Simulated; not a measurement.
## Run report: Ru, molecular dynamics (part 1 of 5)

System: Ru (slab, 12 atoms in the cell).
Method: DFT PBEsol, scalar-relativistic, plane waves, PAW, PAW set soft_1, no spin polarisation.

The input holds or restrains some coordinates. It belongs to a series of runs on one base structure; here: dynamics from the start. Figures and captions count atoms from 1; the log counts them from 0 in places.

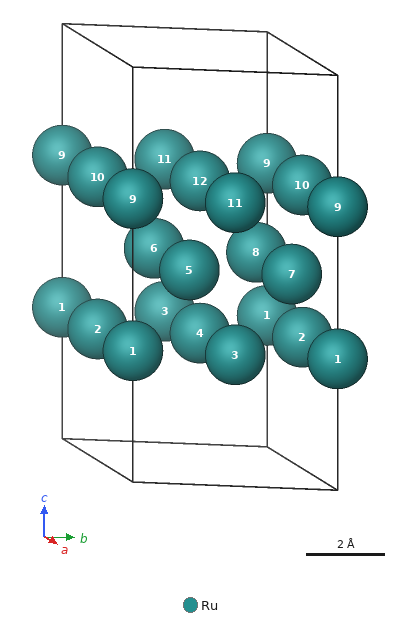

Fig. 1: The starting structure (spheres-only view of the cell of the calculation, with the vacuum cut short, seen slightly off an axis; atoms are numbered from 1 in the order of the input). An atom can appear more than once, as a periodic image.

Summary

- outcome: finished
- mean temperature over the second half: 509 K
- trajectory: 300 steps, 900 fs
- ensemble: nvt_langevin
- temperature in the input: 500.0 K
- time step: 3 fs
- electrons treated: 192
- potential energy (free energy of the electrons) (last step): −69789.5295 eV
- Fermi energy (last step): 7.041 eV
- largest force (length of the vector) (last step), held atoms and coordinates included: 2.148 eV/Å
- hardware: 2 threads of AMD EPYC (Zen 5), 16 GiB of memory available, shared host
- wall time: 7 min (CPU time 14 min)
- peak memory: 1 GiB

Notes

Warnings of the run: the PAW datasets were made with another functional. The input asks for low accuracy. The k-point mesh is coarse for a cell of this size, so the results may not be converged.

The input
```yaml
accuracy: low
crystal:
  lattice:
    - [5.4, 0.0, 0.0]
    - [2.7, 4.676537, 0.0]
    - [0.0, 0.0, 15.2768]
  atoms:
    - { symbol: Ru, position: [0.0, 0.0, 0.0654587] }
    - { symbol: Ru, position: [0.49999999, 0.0, 0.0654587] }
    - { symbol: Ru, position: [-1.0e-08, 0.50000001, 0.0654587] }
    - { symbol: Ru, position: [0.49999998, 0.50000001, 0.0654587] }
    - { symbol: Ru, position: [-0.16666667, 0.33333334, 0.19834685] }
    - { symbol: Ru, position: [0.33333332, 0.33333334, 0.19834685] }
    - { symbol: Ru, position: [-0.16666668, 0.83333335, 0.19834685] }
    - { symbol: Ru, position: [0.33333331, 0.83333335, 0.19834685] }
    - { symbol: Ru, position: [0.0, 0.0, 0.3307343] }
    - { symbol: Ru, position: [0.49999999, 0.0, 0.3307343] }
    - { symbol: Ru, position: [-1.0e-08, 0.50000001, 0.3307343] }
    - { symbol: Ru, position: [0.49999998, 0.50000001, 0.3307343] }
basis:
  ecutwfc: 420.0
kpoints:
  mp_grid: { grid: [2, 2, 1] }
hamiltonian:
  xc: pbesol
  pseudopotentials: { kind: paw, paw: { folder: soft_1 } }
scf:
  occupations: { method: fermi_dirac, width: 0.1 }
  lower_state_search: "off"
md:
  timestep: 3
  n_steps: 300
  ensemble: nvt_langevin
  temperature: 500.0
  initial_velocities: maxwell_boltzmann
  seed: 848177
  friction: 0.05
  constraints: [{ sites: [0, 1, 2, 3] }]
```

Launched with:
```bash
dft run input.yaml --threads 2 --pin off --max-ram 5120MiB --backend cpu --events-out ev --progress --plain --runs-dir out
```

What the program printed
```
Warning: md: disabling space-group detection — thermal motion breaks the input geometry's symmetry, so no spatial operation reduces the k-mesh or symmetrises the density; time reversal is kept, so that k and −k are solved as one point where they differ and the mesh holds both, and exact exchange and, on two spinor components, a DFT+U term hold to it where the run has them: on two components no moment then forms, and a state that bears one, which a typed moment (crystal.atoms[].spin; refused beside efield: under a hybrid functional) reaches, can lie lower, under hf by electronvolts; crystal.symmetry.detect: false (a key that needs symmetry detection or time reversal refuses this as the deck is read) with time_reversal: false beside it drops time reversal too
Warning: [file] the record states the generating functional pbe (its physics header spells it `PBE`), which answers neither for hamiltonian.xc's functional nor for the pbesol family's — results may be inconsistent (PPs are generated against a specific XC)
Engine: dft, x86_64-unknown-linux-gnu
Pseudopotentials: kind: paw
Pseudopotential: Ru, paw, valence charge 16, recommended cutoff 420 eV (normal), [file]
Functional definition: PBEsol
  exchange = pbesol_x
  correlation = pbesol_c
Crystal: 12 atoms, lattice volume = 385.790 Å³
Basis set: ecut = 420 eV, 7461 PW (Γ), exchange–correlation on 80×80×216 points (8 copies of the dense FFT grid, shifted against one another)
Bands: 116, of which v1, the nominal top of the filled ones, is band 96 counted from 1 (95 counted from 0)
Symmetry: 1 space group operations
k-points: 4
Non-local potential: Ru, projectors of the file, l = 0: 3, l = 1: 2, l = 2: 2, l = 3: 1
PAW form: soft (Blöchl's): semilocal exchange-correlation on the pseudo side does not see the compensation charge
PAW frozen core: Ru, regenerated for the run's functional, and the local potential with it (the file was generated under x = pbe(κ = 0.804, μ = 0.2195149727645171), c = pbe(β = 0.06672455060314922))
PAW one-centre angular grid: Ru, 590 points (default); XC on 64 Gauss nodes
Initial density: superposition of atomic densities (neutral atoms: chi_scale 0, normalization atom)
Initial wavefunctions: pseudopotential atomic-orbital guess
Functional: x = pbesol(κ = 0.804, μ = 0.12345679012345678), c = pbesol(β = 0.046)
SCF iter   1: F=—  HF=-69799.370613 eV  |F-HF|=—  |Δ(HF+E_count)|=         —  Δρ=7.84e-2  dr2=3.11e1  ethr=3.10e-3  ⟨swp⟩=8.2  Hψ=2035  notcnv=0
preconditioner: auto → LDOS  [insulator: Δε(μ)=0.528 eV  Ē_g=5.070 eV  σ=0.100 eV  W_gap=0.78  n_scr=82 (ndim 8)  ℏωp=18.5 eV  f_vac=0.494  D(μ)=9.64/eV (n_scr^D=64)  ε∞_Penn≈14.3  β→1.0]
SCF iter   2: F=—  HF=-69802.363598 eV  |F-HF|=—  |Δ(HF+E_count)|=    2.99e0  Δρ=8.79e-2  dr2=4.65e1  ethr=3.10e-3  ⟨swp⟩=4.0  Hψ=1302  notcnv=0
SCF iter   3: F=—  HF=-69790.158818 eV  |F-HF|=—  |Δ(HF+E_count)|=    1.22e1  Δρ=1.07e-2  dr2=5.64e-1  ethr=3.10e-3  ⟨swp⟩=3.0  Hψ=1265  notcnv=0
SCF iter   4: F=—  HF=-69790.098960 eV  |F-HF|=—  |Δ(HF+E_count)|=   5.99e-2  Δρ=3.77e-3  dr2=4.63e-2  ethr=2.94e-4  ⟨swp⟩=3.0  Hψ=1189  notcnv=0
SCF iter   5: F=—  HF=-69790.096662 eV  |F-HF|=—  |Δ(HF+E_count)|=   2.30e-3  Δρ=8.09e-4  dr2=1.13e-3  ethr=2.41e-5  ⟨swp⟩=2.0  Hψ=595  notcnv=0
SCF iter   6: F=—  HF=-69790.097996 eV  |F-HF|=—  |Δ(HF+E_count)|=   1.33e-3  Δρ=1.74e-4  dr2=1.22e-4  ethr=5.89e-7  ⟨swp⟩=3.8  Hψ=980  notcnv=0
SCF iter   7: F=—  HF=-69790.097981 eV  |F-HF|=—  |Δ(HF+E_count)|=   1.53e-5  Δρ=8.26e-5  dr2=4.76e-5  ethr=6.34e-8  ⟨swp⟩=2.2  Hψ=720  notcnv=0
SCF iter   8: F=—  HF=-69790.097984 eV  |F-HF|=—  |Δ(HF+E_count)|=   2.54e-6  Δρ=2.38e-5  dr2=2.89e-6  ethr=2.48e-8  ⟨swp⟩=2.5  Hψ=752  notcnv=0
SCF iter   9: F=—  HF=-69790.098787 eV  |F-HF|=—  |Δ(HF+E_count)|=   8.03e-4  Δρ=1.06e-5  dr2=5.85e-7  ethr=1.51e-9  ⟨swp⟩=2.8  Hψ=815  notcnv=0
SCF iter  10: F=—  HF=-69790.098787 eV  |F-HF|=—  |Δ(HF+E_count)|=   6.31e-7  Δρ=3.16e-6  dr2=4.43e-8  ethr=3.05e-10  ⟨swp⟩=2.8  Hψ=706  notcnv=0
SCF iter  11: F=-69790.098787 eV  HF=-69790.098787 eV  |F-HF|=2.08e-9  |Δ(HF+E_count)|=   1.69e-8  Δρ=6.99e-7  dr2=1.59e-9  ethr=6.25e-12  ⟨swp⟩=6.0  Hψ=1812  notcnv=0
SCF 1 converged in 11 iterations: F = -69790.098787 eV  dr2 = 1.59e-9
  greatest PAW one-centre occupation: 1.000 electrons in one spin orbital (limit 2), on the Ru atom at site 7 (counted from 0), in its partial waves of l = 0
md step     0: t =     0.00 fs  T =   500.0 K  F+E_penalty+E_count = -69790.09878722 eV  E_kin = 0.517040 eV  (11 SCF iters)
Initial density: handed on by an earlier stage of this run
Initial wavefunctions: those handed on with the density
iter 1 solved again at ethr=4.82e-6 eV; its pass at ethr=3.10e-3 eV (dr2=9.26e-3 eV) is discarded
SCF iter   1: F=—  HF=-69790.091726 eV  |F-HF|=—  |Δ(HF+E_count)|=         —  Δρ=1.16e-3  dr2=4.12e-3  ethr=4.82e-6  ⟨swp⟩=2.8  Hψ=2296  notcnv=0
preconditioner: auto → LDOS  [metal: Δε(μ)=0.181 eV  Ē_g=4.555 eV  σ=0.100 eV  W_gap=0.42  n_scr=82 (ndim 8)  ℏωp=18.5 eV  f_vac=0.500  D(μ)=18.62/eV (n_scr^D=176)  β→1.0]
SCF iter   2: F=—  HF=-69790.091404 eV  |F-HF|=—  |Δ(HF+E_count)|=   3.22e-4  Δρ=6.36e-4  dr2=1.70e-3  ethr=2.14e-6  ⟨swp⟩=2.0  Hψ=802  notcnv=0
SCF iter   3: F=—  HF=-69790.091003 eV  |F-HF|=—  |Δ(HF+E_count)|=   4.01e-4  Δρ=1.89e-4  dr2=3.08e-4  ethr=8.84e-7  ⟨swp⟩=2.2  Hψ=810  notcnv=0
SCF iter   4: F=—  HF=-69790.090931 eV  |F-HF|=—  |Δ(HF+E_count)|=   7.27e-5  Δρ=6.53e-5  dr2=2.01e-5  ethr=1.60e-7  ⟨swp⟩=3.0  Hψ=813  notcnv=0
SCF iter   5: F=—  HF=-69790.090928 eV  |F-HF|=—  |Δ(HF+E_count)|=   2.16e-6  Δρ=1.76e-5  dr2=2.08e-6  ethr=1.05e-8  ⟨swp⟩=2.8  Hψ=762  notcnv=0
SCF iter   6: F=—  HF=-69790.091722 eV  |F-HF|=—  |Δ(HF+E_count)|=   7.93e-4  Δρ=6.72e-6  dr2=2.83e-7  ethr=1.08e-9  ⟨swp⟩=2.2  Hψ=634  notcnv=0
SCF iter   7: F=—  HF=-69790.091722 eV  |F-HF|=—  |Δ(HF+E_count)|=   2.37e-7  Δρ=1.94e-6  dr2=1.94e-8  ethr=1.47e-10  ⟨swp⟩=2.8  Hψ=759  notcnv=0
SCF iter   8: F=-69790.091722 eV  HF=-69790.091722 eV  |F-HF|=1.27e-9  |Δ(HF+E_count)|=   2.28e-8  Δρ=6.61e-7  dr2=1.27e-9  ethr=6.25e-12  ⟨swp⟩=5.8  Hψ=1639  notcnv=0
SCF 2 converged in 8 iterations: F = -69790.091722 eV  dr2 = 1.27e-9
  greatest PAW one-centre occupation: 1.000 electrons in one spin orbital (limit 2), on the Ru atom at site 6 (counted from 0), in its partial waves of l = 0
md step     1: t =     3.00 fs  T =   525.8 K  F+E_penalty+E_count = -69790.09172202 eV  E_kin = 0.543742 eV  (8 SCF iters)
[... from here on the SCF iterations and repeated set-up lines of each step are left out, up to the last step ...]
md step     2: t =     6.00 fs  T =   604.4 K  F+E_penalty+E_count = -69790.07197476 eV  E_kin = 0.624947 eV  (8 SCF iters)
md step     3: t =     9.00 fs  T =   526.5 K  F+E_penalty+E_count = -69790.03922393 eV  E_kin = 0.544453 eV  (8 SCF iters)
md step     4: t =    12.00 fs  T =   369.8 K  F+E_penalty+E_count = -69790.00198711 eV  E_kin = 0.382390 eV  (8 SCF iters)
md step     5: t =    15.00 fs  T =   308.8 K  F+E_penalty+E_count = -69789.97004499 eV  E_kin = 0.319288 eV  (7 SCF iters)
md step     6: t =    18.00 fs  T =   428.1 K  F+E_penalty+E_count = -69789.94330820 eV  E_kin = 0.442651 eV  (7 SCF iters)
md step     7: t =    21.00 fs  T =   404.5 K  F+E_penalty+E_count = -69789.92955666 eV  E_kin = 0.418322 eV  (7 SCF iters)
md step     8: t =    24.00 fs  T =   481.7 K  F+E_penalty+E_count = -69789.92771816 eV  E_kin = 0.498125 eV  (7 SCF iters)
md step     9: t =    27.00 fs  T =   507.2 K  F+E_penalty+E_count = -69789.91345016 eV  E_kin = 0.524467 eV  (7 SCF iters)
md step    10: t =    30.00 fs  T =   645.2 K  F+E_penalty+E_count = -69789.87913142 eV  E_kin = 0.667230 eV  (8 SCF iters)
md step    11: t =    33.00 fs  T =   518.4 K  F+E_penalty+E_count = -69789.83769508 eV  E_kin = 0.536113 eV  (7 SCF iters)
md step    12: t =    36.00 fs  T =   452.1 K  F+E_penalty+E_count = -69789.80456216 eV  E_kin = 0.467493 eV  (7 SCF iters)
md step    13: t =    39.00 fs  T =   451.0 K  F+E_penalty+E_count = -69789.77594532 eV  E_kin = 0.466342 eV  (7 SCF iters)
md step    14: t =    42.00 fs  T =   527.5 K  F+E_penalty+E_count = -69789.75440376 eV  E_kin = 0.545439 eV  (7 SCF iters)
md step    15: t =    45.00 fs  T =   473.6 K  F+E_penalty+E_count = -69789.73185674 eV  E_kin = 0.489742 eV  (7 SCF iters)
md step    16: t =    48.00 fs  T =   735.0 K  F+E_penalty+E_count = -69789.69971812 eV  E_kin = 0.760063 eV  (7 SCF iters)
md step    17: t =    51.00 fs  T =   647.7 K  F+E_penalty+E_count = -69789.66970528 eV  E_kin = 0.669727 eV  (7 SCF iters)
md step    18: t =    54.00 fs  T =   623.9 K  F+E_penalty+E_count = -69789.64660334 eV  E_kin = 0.645201 eV  (8 SCF iters)
md step    19: t =    57.00 fs  T =   337.3 K  F+E_penalty+E_count = -69789.62444632 eV  E_kin = 0.348846 eV  (7 SCF iters)
md step    20: t =    60.00 fs  T =   416.4 K  F+E_penalty+E_count = -69789.60341028 eV  E_kin = 0.430614 eV  (7 SCF iters)
md step    21: t =    63.00 fs  T =   692.6 K  F+E_penalty+E_count = -69789.57482276 eV  E_kin = 0.716200 eV  (7 SCF iters)
md step    22: t =    66.00 fs  T =   493.5 K  F+E_penalty+E_count = -69789.53510483 eV  E_kin = 0.510344 eV  (7 SCF iters)
md step    23: t =    69.00 fs  T =   415.6 K  F+E_penalty+E_count = -69789.49901184 eV  E_kin = 0.429764 eV  (7 SCF iters)
md step    24: t =    72.00 fs  T =   382.9 K  F+E_penalty+E_count = -69789.47947272 eV  E_kin = 0.395997 eV  (7 SCF iters)
md step    25: t =    75.00 fs  T =   393.2 K  F+E_penalty+E_count = -69789.47581735 eV  E_kin = 0.406645 eV  (6 SCF iters)
md step    26: t =    78.00 fs  T =   368.4 K  F+E_penalty+E_count = -69789.47957450 eV  E_kin = 0.380956 eV  (7 SCF iters)
md step    27: t =    81.00 fs  T =   506.4 K  F+E_penalty+E_count = -69789.47891356 eV  E_kin = 0.523647 eV  (7 SCF iters)
md step    28: t =    84.00 fs  T =   530.6 K  F+E_penalty+E_count = -69789.49138712 eV  E_kin = 0.548726 eV  (7 SCF iters)
md step    29: t =    87.00 fs  T =   595.2 K  F+E_penalty+E_count = -69789.51814534 eV  E_kin = 0.615481 eV  (7 SCF iters)
md step    30: t =    90.00 fs  T =   538.0 K  F+E_penalty+E_count = -69789.53250344 eV  E_kin = 0.556335 eV  (8 SCF iters)
md step    31: t =    93.00 fs  T =   588.5 K  F+E_penalty+E_count = -69789.54082400 eV  E_kin = 0.608525 eV  (7 SCF iters)
md step    32: t =    96.00 fs  T =   542.9 K  F+E_penalty+E_count = -69789.54218636 eV  E_kin = 0.561423 eV  (7 SCF iters)
md step    33: t =    99.00 fs  T =   398.4 K  F+E_penalty+E_count = -69789.55256975 eV  E_kin = 0.411958 eV  (7 SCF iters)
md step    34: t =   102.00 fs  T =   372.5 K  F+E_penalty+E_count = -69789.59225559 eV  E_kin = 0.385217 eV  (7 SCF iters)
md step    35: t =   105.00 fs  T =   547.1 K  F+E_penalty+E_count = -69789.64296880 eV  E_kin = 0.565732 eV  (7 SCF iters)
md step    36: t =   108.00 fs  T =   670.2 K  F+E_penalty+E_count = -69789.69358812 eV  E_kin = 0.693082 eV  (7 SCF iters)
md step    37: t =   111.00 fs  T =   382.4 K  F+E_penalty+E_count = -69789.74007969 eV  E_kin = 0.395467 eV  (7 SCF iters)
md step    38: t =   114.00 fs  T =   387.8 K  F+E_penalty+E_count = -69789.78096711 eV  E_kin = 0.401022 eV  (6 SCF iters)
md step    39: t =   117.00 fs  T =   450.5 K  F+E_penalty+E_count = -69789.81353173 eV  E_kin = 0.465809 eV  (6 SCF iters)
md step    40: t =   120.00 fs  T =   391.1 K  F+E_penalty+E_count = -69789.83607343 eV  E_kin = 0.404413 eV  (8 SCF iters)
md step    41: t =   123.00 fs  T =   373.5 K  F+E_penalty+E_count = -69789.84859103 eV  E_kin = 0.386217 eV  (7 SCF iters)
md step    42: t =   126.00 fs  T =   300.1 K  F+E_penalty+E_count = -69789.85631505 eV  E_kin = 0.310367 eV  (6 SCF iters)
md step    43: t =   129.00 fs  T =   521.1 K  F+E_penalty+E_count = -69789.86114024 eV  E_kin = 0.538873 eV  (7 SCF iters)
md step    44: t =   132.00 fs  T =   556.5 K  F+E_penalty+E_count = -69789.84686150 eV  E_kin = 0.575492 eV  (7 SCF iters)
md step    45: t =   135.00 fs  T =   575.3 K  F+E_penalty+E_count = -69789.81596548 eV  E_kin = 0.594858 eV  (7 SCF iters)
md step    46: t =   138.00 fs  T =   552.4 K  F+E_penalty+E_count = -69789.78026204 eV  E_kin = 0.571268 eV  (7 SCF iters)
md step    47: t =   141.00 fs  T =   625.0 K  F+E_penalty+E_count = -69789.74512614 eV  E_kin = 0.646348 eV  (7 SCF iters)
md step    48: t =   144.00 fs  T =   586.5 K  F+E_penalty+E_count = -69789.71181410 eV  E_kin = 0.606479 eV  (7 SCF iters)
md step    49: t =   147.00 fs  T =   407.3 K  F+E_penalty+E_count = -69789.67643290 eV  E_kin = 0.421165 eV  (7 SCF iters)
md step    50: t =   150.00 fs  T =   374.9 K  F+E_penalty+E_count = -69789.64334215 eV  E_kin = 0.387644 eV  (8 SCF iters)
md step    51: t =   153.00 fs  T =   283.2 K  F+E_penalty+E_count = -69789.61531492 eV  E_kin = 0.292854 eV  (7 SCF iters)
md step    52: t =   156.00 fs  T =   364.6 K  F+E_penalty+E_count = -69789.59204085 eV  E_kin = 0.377035 eV  (6 SCF iters)
md step    53: t =   159.00 fs  T =   467.6 K  F+E_penalty+E_count = -69789.57540048 eV  E_kin = 0.483507 eV  (7 SCF iters)
md step    54: t =   162.00 fs  T =   310.9 K  F+E_penalty+E_count = -69789.55704835 eV  E_kin = 0.321497 eV  (7 SCF iters)
md step    55: t =   165.00 fs  T =   405.6 K  F+E_penalty+E_count = -69789.55423987 eV  E_kin = 0.419376 eV  (7 SCF iters)
md step    56: t =   168.00 fs  T =   418.1 K  F+E_penalty+E_count = -69789.58193040 eV  E_kin = 0.432396 eV  (7 SCF iters)
md step    57: t =   171.00 fs  T =   442.4 K  F+E_penalty+E_count = -69789.63164271 eV  E_kin = 0.457528 eV  (7 SCF iters)
md step    58: t =   174.00 fs  T =   415.7 K  F+E_penalty+E_count = -69789.68871865 eV  E_kin = 0.429864 eV  (7 SCF iters)
md step    59: t =   177.00 fs  T =   372.3 K  F+E_penalty+E_count = -69789.73499660 eV  E_kin = 0.384956 eV  (7 SCF iters)
md step    60: t =   180.00 fs  T =   371.1 K  F+E_penalty+E_count = -69789.76575677 eV  E_kin = 0.383750 eV  (8 SCF iters)
md step    61: t =   183.00 fs  T =   548.2 K  F+E_penalty+E_count = -69789.79300730 eV  E_kin = 0.566870 eV  (7 SCF iters)
md step    62: t =   186.00 fs  T =   564.8 K  F+E_penalty+E_count = -69789.81359399 eV  E_kin = 0.584004 eV  (6 SCF iters)
md step    63: t =   189.00 fs  T =   613.5 K  F+E_penalty+E_count = -69789.82587684 eV  E_kin = 0.634430 eV  (7 SCF iters)
md step    64: t =   192.00 fs  T =   498.4 K  F+E_penalty+E_count = -69789.83356025 eV  E_kin = 0.515408 eV  (7 SCF iters)
md step    65: t =   195.00 fs  T =   550.6 K  F+E_penalty+E_count = -69789.84665522 eV  E_kin = 0.569412 eV  (7 SCF iters)
md step    66: t =   198.00 fs  T =   570.0 K  F+E_penalty+E_count = -69789.86548798 eV  E_kin = 0.589433 eV  (7 SCF iters)
md step    67: t =   201.00 fs  T =   712.5 K  F+E_penalty+E_count = -69789.87720622 eV  E_kin = 0.736768 eV  (7 SCF iters)
md step    68: t =   204.00 fs  T =   608.8 K  F+E_penalty+E_count = -69789.87549110 eV  E_kin = 0.629528 eV  (6 SCF iters)
md step    69: t =   207.00 fs  T =   709.3 K  F+E_penalty+E_count = -69789.86623768 eV  E_kin = 0.733431 eV  (7 SCF iters)
md step    70: t =   210.00 fs  T =   763.8 K  F+E_penalty+E_count = -69789.85589941 eV  E_kin = 0.789852 eV  (8 SCF iters)
md step    71: t =   213.00 fs  T =   549.9 K  F+E_penalty+E_count = -69789.84726932 eV  E_kin = 0.568632 eV  (7 SCF iters)
md step    72: t =   216.00 fs  T =   466.5 K  F+E_penalty+E_count = -69789.84065727 eV  E_kin = 0.482380 eV  (7 SCF iters)
md step    73: t =   219.00 fs  T =   516.6 K  F+E_penalty+E_count = -69789.83331681 eV  E_kin = 0.534241 eV  (7 SCF iters)
md step    74: t =   222.00 fs  T =   532.4 K  F+E_penalty+E_count = -69789.82231288 eV  E_kin = 0.550585 eV  (7 SCF iters)
md step    75: t =   225.00 fs  T =   607.9 K  F+E_penalty+E_count = -69789.80884900 eV  E_kin = 0.628569 eV  (8 SCF iters)
md step    76: t =   228.00 fs  T =   577.1 K  F+E_penalty+E_count = -69789.79341653 eV  E_kin = 0.596730 eV  (7 SCF iters)
md step    77: t =   231.00 fs  T =   634.4 K  F+E_penalty+E_count = -69789.76568434 eV  E_kin = 0.656023 eV  (7 SCF iters)
```
